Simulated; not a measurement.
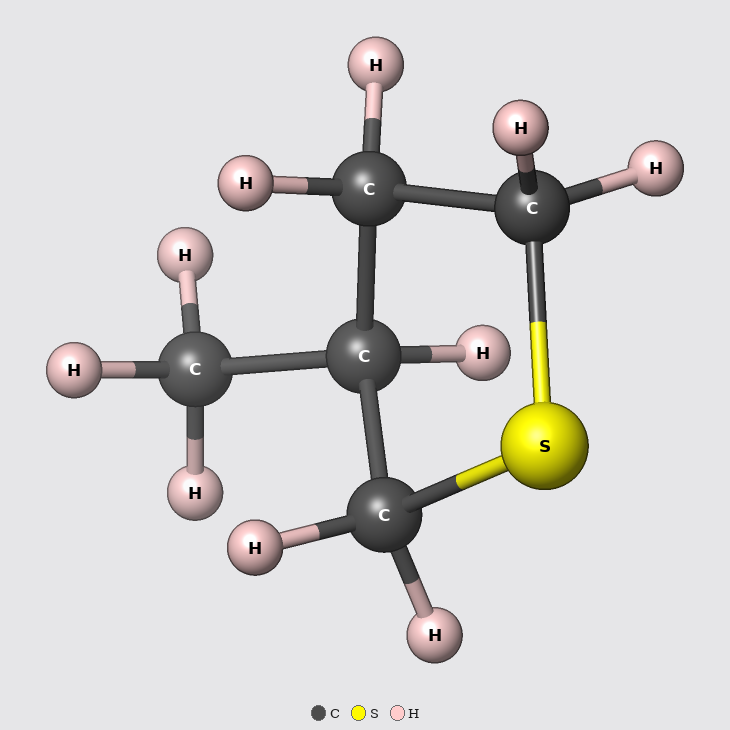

The structure as it stands in the input.

The calculation was set up as follows.

```yaml
crystal:
  periodic: [false, false, false]
  atoms:
    - {symbol: C, position_ang: [-0.219967, -0.188032, 1.880307]}
    - {symbol: C, position_ang: [0.190756, 0.251547, 0.487198]}
    - {symbol: C, position_ang: [0.404118, -0.903418, -0.482304]}
    - {symbol: C, position_ang: [0.634039, -0.294755, -1.853715]}
    - {symbol: S, position_ang: [-0.482914, 1.142811, -1.957481]}
    - {symbol: C, position_ang: [-0.848044, 1.147236, -0.176421]}
    - {symbol: H, position_ang: [0.549879, -0.812548, 2.340122]}
    - {symbol: H, position_ang: [-1.146267, -0.769252, 1.845386]}
    - {symbol: H, position_ang: [-0.388017, 0.669827, 2.535805]}
    - {symbol: H, position_ang: [1.129666, 0.815978, 0.549935]}
    - {symbol: H, position_ang: [-0.495353, -1.529071, -0.497497]}
    - {symbol: H, position_ang: [1.243458, -1.537644, -0.182269]}
    - {symbol: H, position_ang: [1.666512, 0.042257, -1.969253]}
    - {symbol: H, position_ang: [0.404784, -0.985569, -2.665605]}
    - {symbol: H, position_ang: [-1.855387, 0.756305, -0.007242]}
    - {symbol: H, position_ang: [-0.810060, 2.171527, 0.197435]}
basis:
  gaussian: {orbitals: def2-SVP}
hamiltonian: {xc: {name: r2SCAN}}
md: {timestep: 2 fs, n_steps: 50, ensemble: nvt_langevin, temperature: 700, initial_velocities: maxwell_boltzmann, friction: 0.01, seed: 113}
```

Command:

```sh
dft run in.yaml --threads 2 --pin off --events-out ev --progress --plain --max-ram 22528MiB --backend cpu
```

What the program printed (its end):

```
mean field -16171.50318379 eV, -594.2917805656 hartree, gradient 2.9e-5 eV, S^2 0.000000; 1 other end points of the search recorded, 0 dependent functions left out
the calculation of the forces begins
reference -16171.50319465 eV, -594.2917809647 hartree; 28, 28 occupied and 110, 110 virtual orbitals, 1575 factors
md step    50: t =   100.00 fs  T =   417.6 K  F+E_penalty+E_count = -16171.50318379 eV  E_kin = 0.863728 eV  (30 SCF iters)
Total energy: -16171.50319465 eV, -594.2917809647 hartree
Atom 0 at    -0.304882    -0.201831     2.094846 Å, force     0.186094    -2.245175     1.232100 eV/Å
Atom 1 at     0.134124     0.235612     0.720579 Å, force     0.499354     1.312615    -0.090026 eV/Å
Atom 2 at     0.694414    -0.733703    -0.306327 Å, force    -2.514073    -2.476081     0.016583 eV/Å
Atom 3 at     0.830533     0.002569    -1.617972 Å, force     0.310929     1.716281    -1.270978 eV/Å
Atom 4 at    -0.653205     1.150058    -1.732735 Å, force    -0.295204    -0.781288    -0.908423 eV/Å
Atom 5 at    -1.016579     1.092516     0.022690 Å, force     2.816825     1.440074     1.100897 eV/Å
Atom 6 at     0.542561    -0.711427     2.700919 Å, force    -1.101853     0.539657    -0.975567 eV/Å
Atom 7 at    -1.203729    -0.916378     2.103675 Å, force     1.062627     0.664591    -0.220543 eV/Å
Atom 8 at    -0.606481     0.638899     2.725489 Å, force    -0.074105     0.412654    -0.076416 eV/Å
Atom 9 at     1.003090     0.932065     0.889701 Å, force    -0.620526     0.013530    -0.060153 eV/Å
Atom 10 at    -0.064340    -1.658241    -0.327058 Å, force     0.745625     1.845571    -0.790376 eV/Å
Atom 11 at     1.534339    -1.361298    -0.046981 Å, force     1.296290     0.420169     0.554277 eV/Å
Atom 12 at     1.649974     0.792888    -1.802075 Å, force    -0.318340    -1.436683     1.179101 eV/Å
Atom 13 at     0.905247    -0.597264    -2.541551 Å, force    -0.384353    -0.343787     0.260749 eV/Å
Atom 14 at    -2.037631     0.836424     0.292556 Å, force    -0.380299    -0.302864     0.033569 eV/Å
Atom 15 at    -0.715931     2.129768     0.377413 Å, force    -1.228992    -0.779266     0.015206 eV/Å
Dipole moment:     0.223996    -0.194845     0.347053 e Å
```

The calculation finished and met its thresholds.

The run behind this (16 atoms in its input) needed 4 min of wall time on 2 threads of AMD EPYC 7R13. The host was shared, so the time is rough. The program was a development build.
